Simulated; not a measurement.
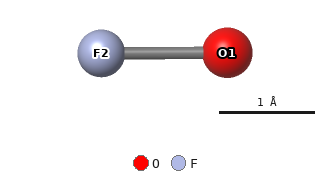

Fig. 1: The structure as given in the input (ball-and-stick view, seen at a tilt; atoms are numbered from 1 in the order of the input). Bond lengths as drawn: F–O 1.33 Å.

# Geometry relaxation, with input and output: OF

- system: OF (Oxygen monofluoride), multiplicity 2
- method: PBE/def2-SVP, UKS

The geometry comes from this level: PBE0-D4/def2-TZVP. Figures and captions count atoms from 1; the log counts them from 0 in places.

## The input
```yaml
basis:
  gaussian:
    orbitals: def2-SVP
crystal:
  periodic: [false, false, false]
  atoms:
    - {symbol: O, position_ang: [0.000000, 0.000000, -0.015950]}
    - {symbol: F, position_ang: [-0.000000, -0.000000, 1.314400]}
magnetization:
  spin_polarized: true
  initial_magnetization: 1
hamiltonian:
  xc: pbe
relax:
  f_tol: 0.002
output:
  orbitals: {seedname: orbitals}
```

Run on 1 thread of Arm Neoverse V1, 24 GiB of memory available, shared host.

Launch command:
```bash
dft run in.yaml --threads 1 --pin off --max-ram 3480MiB --events-out events.jsonl --progress --plain --runs-dir runs
```

## Log
```
The last accepted step is kept in runs//last_step.txt (removed where the run ends without a failure and the disk answers)
Functional definition: PBE
  name "PBE"
  parameter kappa = 0.804
  parameter beta = 0.06672455060314922
  exchange = pbe_x(kappa = kappa, mu = beta*pi^2/3)
  correlation = pbe_c(beta = beta)
291 factors; their error is unknown
mean field evaluation 1: about -4749.3354 eV, gradient 1.7e1 eV
mean field evaluation 2: about -4745.2172 eV, gradient 3.8e1 eV
mean field evaluation 4: about -4750.3944 eV, gradient 1.2e0 eV
mean field evaluation 8: about -4750.3806 eV, gradient 1.7e-2 eV
mean field evaluation 16: about -4750.2676 eV, gradient 5.5e0 eV
mean field -4750.38057836 eV, -174.5732663310 hartree, gradient 1.2e-5 eV, S^2 0.751394; 2 other end points of the search recorded, 0 dependent functions left out
the calculation of the forces begins
reference -4750.38058453 eV, -174.5732665578 hartree; 9, 8 occupied and 19, 20 virtual orbitals, 291 factors
relax step   1: F+E_penalty+E_count = -4750.38057836 eV  Δ(F+E_penalty+E_count) = +0.000e0 eV  max|allowed force component| = 8.703e-1 eV/Å  Δτ_max = 0.0000 Å  (47 SCF iters, accepted)
these checks for a lower state are left out or cut short: starts, cluster_reference, orbital_swaps, neighbouring_geometries, increment
291 factors; their error is unknown
mean field -4750.38780647 eV, -174.5735319594 hartree, gradient 3.9e-5 eV, S^2 0.751424; 0 other end points of the search recorded, 0 dependent functions left out
the calculation of the forces begins
reference -4750.38781266 eV, -174.5735321867 hartree; 9, 8 occupied and 19, 20 virtual orbitals, 291 factors
relax step   2: F+E_penalty+E_count = -4750.38780647 eV  Δ(F+E_penalty+E_count) = -7.228e-3 eV  max|allowed force component| = 3.786e-1 eV/Å  Δτ_max = 0.0058 Å  (25 SCF iters, accepted)
these checks for a lower state are left out or cut short: starts, cluster_reference, orbital_swaps, neighbouring_geometries, increment
291 factors; their error is unknown
mean field evaluation 32: about -4750.4074 eV, gradient 5.0e-1 eV
mean field -4750.38959517 eV, -174.5735976927 hartree, gradient 3.8e-5 eV, S^2 0.751450; 0 other end points of the search recorded, 0 dependent functions left out
the calculation of the forces begins
reference -4750.38960136 eV, -174.5735979203 hartree; 9, 8 occupied and 19, 20 virtual orbitals, 291 factors
relax step   3: F+E_penalty+E_count = -4750.38959517 eV  Δ(F+E_penalty+E_count) = -1.789e-3 eV  max|allowed force component| = 1.783e-2 eV/Å  Δτ_max = 0.0046 Å  (26 SCF iters, accepted)
these checks for a lower state are left out or cut short: starts, cluster_reference, orbital_swaps, neighbouring_geometries, increment
291 factors; their error is unknown
mean field -4750.38959929 eV, -174.5735978444 hartree, gradient 1.3e-5 eV, S^2 0.751451; 0 other end points of the search recorded, 0 dependent functions left out
the calculation of the forces begins
reference -4750.38960549 eV, -174.5735980720 hartree; 9, 8 occupied and 19, 20 virtual orbitals, 291 factors
relax step   4: F+E_penalty+E_count = -4750.38959929 eV  Δ(F+E_penalty+E_count) = -4.128e-6 eV  max|allowed force component| = 2.974e-4 eV/Å  Δτ_max = 0.0002 Å  (20 SCF iters, accepted)
291 factors; their error is unknown
mean field evaluation 64: about -4750.3896 eV, gradient 9.8e-4 eV
```

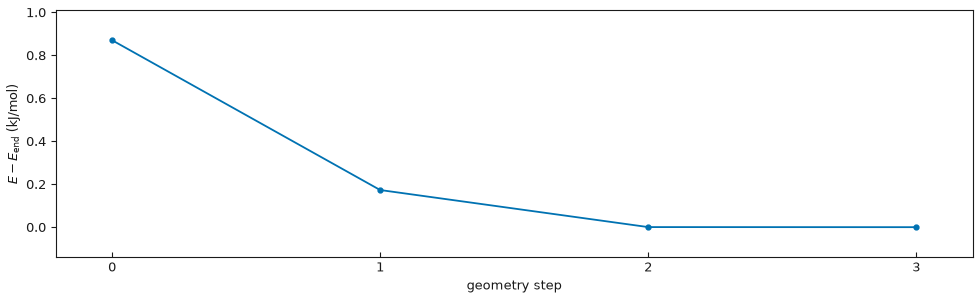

Fig. 2: Progress of the relaxation, step by step (the first geometry is step 0 here and step 1 in the log). The largest moves after the best rigid fit, 0.011 Å, are those of O1 and F2. By element the largest moves are O 0.011 Å, F 0.011 Å. Among the contacts that change: O1–F2 1.330 → 1.352 Å. The energy falls by 0.87 kJ/mol in 3 geometry steps. Largest force component: 0.87 eV/Å at the start, 0.0003 eV/Å at the end. (Atoms are counted from 1 in the order of the input.)

```
mean field -4750.38959929 eV, -174.5735978444 hartree, gradient 1.3e-5 eV, S^2 0.751451; 4 other end points of the search recorded, 0 dependent functions left out
the calculation of the forces begins
reference -4750.38960549 eV, -174.5735980720 hartree; 9, 8 occupied and 19, 20 virtual orbitals, 291 factors
Total energy: -4750.38960549 eV, -174.5735980720 hartree
Atom 0 at     0.000000     0.000000    -0.026544 Å, force    -0.000000     0.000000    -0.000297 eV/Å
Atom 1 at    -0.000000    -0.000000     1.324994 Å, force     0.000000    -0.000000     0.000297 eV/Å
Dipole moment:    -0.000000    -0.000000     0.042039 e Å
```

## Trajectory as extended XYZ (Å, eV, eV/Å), 4 frames, from step=1 to step=4
```
2
Properties=species:S:1:pos:R:3:forces:R:3 step=1 energy=-4750.38058
O     0.0000    0.0000   -0.0159    0.0000   0.0000  -0.8703
F     0.0000    0.0000    1.3144    0.0000   0.0000   0.8703
2
Properties=species:S:1:pos:R:3:forces:R:3 step=2 energy=-4750.38781
O     0.0000    0.0000   -0.0218    0.0000   0.0000  -0.3786
F     0.0000    0.0000    1.3202    0.0000   0.0000   0.3786
2
Properties=species:S:1:pos:R:3:forces:R:3 step=3 energy=-4750.38959
O     0.0000    0.0000   -0.0263    0.0000   0.0000  -0.0178
F     0.0000    0.0000    1.3248    0.0000   0.0000   0.0178
2
Properties=species:S:1:pos:R:3:forces:R:3 step=4 energy=-4750.38960
O     0.0000    0.0000   -0.0265    0.0000   0.0000  -0.0003
F     0.0000    0.0000    1.3250    0.0000   0.0000   0.0003
```

## Key numbers

```json
{"quantity": "outcome", "value": "converged"}
{"quantity": "total energy", "value": "−174.573598 hartree"}
{"quantity": "basis functions", "value": "28"}
{"quantity": "largest force", "value": "0.000 eV/Å"}
{"quantity": "⟨S²⟩", "value": "0.751"}
{"quantity": "SCF solution under orbital rotations", "value": "stable"}
{"quantity": "HOMO (either spin)", "value": "−6.59 eV"}
{"quantity": "LUMO (either spin)", "value": "−6.10 eV"}
{"quantity": "dipole moment", "value": "0.20 D"}
{"quantity": "wall time", "value": "2.3 s"}
{"quantity": "peak memory", "value": "0.086 GiB"}
```
